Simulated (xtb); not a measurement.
**GFN2-xTB run of C3H9OS+ (SMILES C[S+](C)(C)=O)**

Aim: the vertical singlet–triplet gap of C3H9OS+ at GFN2-xTB, from 2 runs. 

Program for the calculation: xtb 6.7.1.

2 further runs of the same task are left out: 2 set aside as unsound or not needed.

## (1) The molecule

C3H9OS+: 14 atoms, total charge +1, spin state singlet. SMILES: `C[S+](C)(C)=O`. The coordinates come from a GFN2-xTB relaxation.

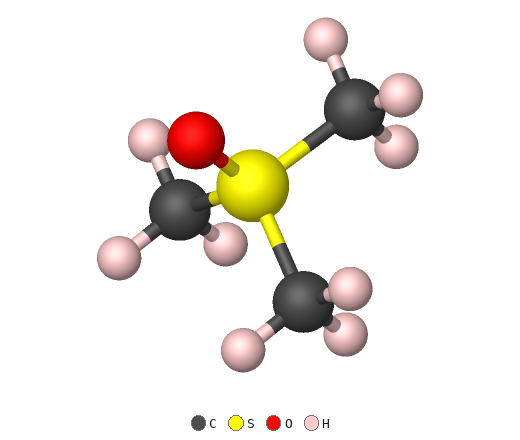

Viewed from a chosen angle; carbon dark grey, sulfur yellow, oxygen red, hydrogen pink.

## (2) Energy and forces at GFN2-xTB

coord reads:

```
$coord
     -3.007801483522      0.890854689671      0.420350679162  c
      0.244719533139      0.828134679595     -0.561191967230  s
      2.136165308538      0.615653874142      2.253441711832  c
      0.710725995472     -2.051127632930     -2.303765118531  c
      0.881765107012      2.986995598890     -2.024482494573  o
     -3.321231458552      2.580798968401      1.543131456108  h
     -3.424353813173     -0.789622061175      1.516051680742  h
     -4.195399866543      0.973303440489     -1.252604961708  h
      1.854482732401      2.320073454987      3.362295207240  h
      4.112270814321      0.495391703571      1.709068307112  h
      1.582721218419     -1.041031224795      3.324689657360  h
      0.212083962967     -3.651990222146     -1.126824790853  h
      2.680255254340     -2.160391597456     -2.874783661609  h
     -0.466403304819     -1.997062568505     -3.985375705052  h
$end
```

The run is started by

```
$ xtb coord --gfn 2 --grad --chrg 1 > out.txt
```

Output:

```text
* xtb version 6.7.1
[...]
          :  # basis functions                  35          :
[...]
          :  # electrons                        32          :
[...]
          :  Hamiltonian                  GFN2-xTB          :
[...]
          :  net charge                          1          :
          :  unpaired electrons                  0          :
[...]
   *** convergence criteria satisfied after 10 iterations ***
[...]
         ::                     SUMMARY                     ::
         :::::::::::::::::::::::::::::::::::::::::::::::::::::
         :: total energy             -17.837234483414 Eh    ::
         :: gradient norm              0.000665168575 Eh/a0 ::
         :: HOMO-LUMO gap              7.905120975764 eV    ::
         ::.................................................::
         :: SCC energy               -18.045248901467 Eh    ::
         :: -> isotropic ES            0.124406666170 Eh    ::
         :: -> anisotropic ES         -0.006347779457 Eh    ::
         :: -> anisotropic XC          0.010549092025 Eh    ::
         :: -> dispersion             -0.007418027572 Eh    ::
         :: repulsion energy           0.208014418052 Eh    ::
         :: add. restraining           0.000000000000 Eh    ::
         :: total charge               1.000000000000 e     ::
         :::::::::::::::::::::::::::::::::::::::::::::::::::::
[...]
        16        2.0000           -0.6312270             -17.1766 (HOMO)
        17                         -0.3407191              -9.2714 (LUMO)
[...]
     #   Z          covCN         q      C6AA      α(0)
     1   6 c        3.746    -0.198    24.469     7.056
     2  16 s        3.774     0.829   111.711    17.789
     3   6 c        3.746    -0.198    24.469     7.056
     4   6 c        3.746    -0.198    24.469     7.056
     5   8 o        0.860    -0.417    22.020     6.292
     6   1 h        0.925     0.137     1.483     1.904
     7   1 h        0.925     0.120     1.616     1.988
     8   1 h        0.925     0.137     1.482     1.904
     9   1 h        0.925     0.137     1.481     1.903
    10   1 h        0.925     0.137     1.483     1.904
    11   1 h        0.925     0.120     1.616     1.988
    12   1 h        0.925     0.120     1.615     1.988
    13   1 h        0.925     0.137     1.482     1.904
    14   1 h        0.925     0.137     1.482     1.904
[...]
     #   Z sym  total        # sym  WBO       # sym  WBO       # sym  WBO
 ---------------------------------------------------------------------------
     1   6 c    3.943 --     7 h    0.968     6 h    0.957     8 h    0.957
                             2 s    0.841
     2  16 s    4.476 --     5 o    1.832     4 c    0.841     3 c    0.841
                             1 c    0.841
     3   6 c    3.943 --    11 h    0.968    10 h    0.957     9 h    0.957
                             2 s    0.841
     4   6 c    3.943 --    12 h    0.968    13 h    0.957    14 h    0.957
                             2 s    0.841
     5   8 o    2.095 --     2 s    1.832
     6   1 h    0.981 --     1 c    0.957
     7   1 h    0.986 --     1 c    0.968
     8   1 h    0.981 --     1 c    0.957
     9   1 h    0.981 --     3 c    0.957
[...]
molecular dipole:
                 x           y           z       tot (Debye)
 q only:       -0.237      -0.804       0.545
   full:       -0.262      -0.891       0.604       2.816
molecular quadrupole (traceless):
[...]
          | TOTAL ENERGY              -17.837234483414 Eh   |
          | GRADIENT NORM               0.000665168575 Eh/α |
          | HOMO-LUMO GAP               7.905120975764 eV   |
           -------------------------------------------------
[...]
```

Standard error:

```text
normal termination of xtb
```

Wall time 0.029 s (1 thread of Intel Xeon 6975P-C (Granite Rapids), shared host).

## (3) The triplet at the same level

.CHRG reads:

```
1
```

.UHF reads:

```
2
```

in.coord reads:

```
$coord angs
    -1.5916600     0.4714200     0.2224400  C
     0.1295000     0.4382300    -0.2969700  S
     1.1304100     0.3257900     1.1924700  C
     0.3761000    -1.0854100    -1.2191000  C
     0.4666100     1.5806500    -1.0713100  O
    -1.7575200     1.3657000     0.8165900  H
    -1.8120900    -0.4178500     0.8022600  H
    -2.2201100     0.5150500    -0.6628500  H
     0.9813500     1.2277300     1.7792500  H
     2.1761200     0.2621500     0.9044000  H
     0.8375400    -0.5508900     1.7593500  H
     0.1122300    -1.9325500    -0.5962900  H
     1.4183300    -1.1432300    -1.5212700  H
    -0.2468100    -1.0568000    -2.1089700  H
$end
```

The run is started by

```
$ xtb in.coord --grad --gfn 2 --json | tee run.log
```

Output (excerpt; [...] marks lines left out):

```text
* xtb version 6.7.1
[...]
          :  # basis functions                  35          :
[...]
          :  # electrons                        32          :
[...]
          :  Hamiltonian                  GFN2-xTB          :
[...]
          :  net charge                          1          :
          :  unpaired electrons                  2          :
[...]
   *** convergence criteria satisfied after 19 iterations ***
[...]
         ::                     SUMMARY                     ::
         :::::::::::::::::::::::::::::::::::::::::::::::::::::
         :: total energy             -17.540048662327 Eh    ::
         :: gradient norm              0.185005376390 Eh/a0 ::
         :: HOMO-LUMO gap              0.032649049384 eV    ::
         ::.................................................::
         :: SCC energy               -17.748063080385 Eh    ::
         :: -> isotropic ES            0.110783673463 Eh    ::
         :: -> anisotropic ES         -0.006923197730 Eh    ::
         :: -> anisotropic XC          0.011745038253 Eh    ::
         :: -> dispersion             -0.007360550859 Eh    ::
         :: repulsion energy           0.208014418058 Eh    ::
         :: add. restraining           0.000000000000 Eh    ::
         :: total charge               0.999999999598 e     ::
         :::::::::::::::::::::::::::::::::::::::::::::::::::::
[...]
        17        0.5297           -0.3380261              -9.1982 (HOMO)
        18        0.2416           -0.3368263              -9.1655 (LUMO)
[...]
molecular dipole:
                 x           y           z       tot (Debye)
 q only:       -0.176      -0.603       0.407
   full:       -0.183      -0.603       0.413       1.915
molecular quadrupole (traceless):
[...]
          | TOTAL ENERGY              -17.540048662327 Eh   |
          | GRADIENT NORM               0.185005376390 Eh/α |
          | HOMO-LUMO GAP               0.032649049384 eV   |
           -------------------------------------------------
[...]
```

Standard error:

```text
normal termination of xtb
```

Run time: 0.033 s. Hardware: 1 thread of Intel Xeon 6975P-C (Granite Rapids), shared host.

## (4) Results

At GFN2-xTB:

```
                                        quantity          value
                           singlet: total energy   -17.83723 Eh
                            singlet: HOMO energy      -17.18 eV
                            singlet: LUMO energy       -9.27 eV
                          singlet: HOMO–LUMO gap        7.91 eV
                      singlet: dispersion energy  -19.48 kJ/mol
               singlet: largest force on an atom     0.018 eV/Å
         singlet: mean polarisability (D4 model)     62.6 bohr³
                           triplet: total energy   -17.54005 Eh
            triplet: HOMO energy (partly filled)       -9.20 eV
                            triplet: LUMO energy       -9.17 eV
                      triplet: dispersion energy  -19.33 kJ/mol
               triplet: largest force on an atom     5.281 eV/Å
         triplet: mean polarisability (D4 model)     62.6 bohr³
vertical energy of the triplet above the singlet       8.087 eV
```

The method runs without spin polarisation, so open shells lack the exchange term that lowers high spin: such gaps come out too high and can have the wrong sign. At this shape the triplet lies 8.09 eV (780 kJ/mol) above the singlet. Mulliken charges (singlet) run from -0.42 on O5 to +0.83 on S2. Mulliken charges (triplet) run from -0.30 on O5 to +0.69 on S2.
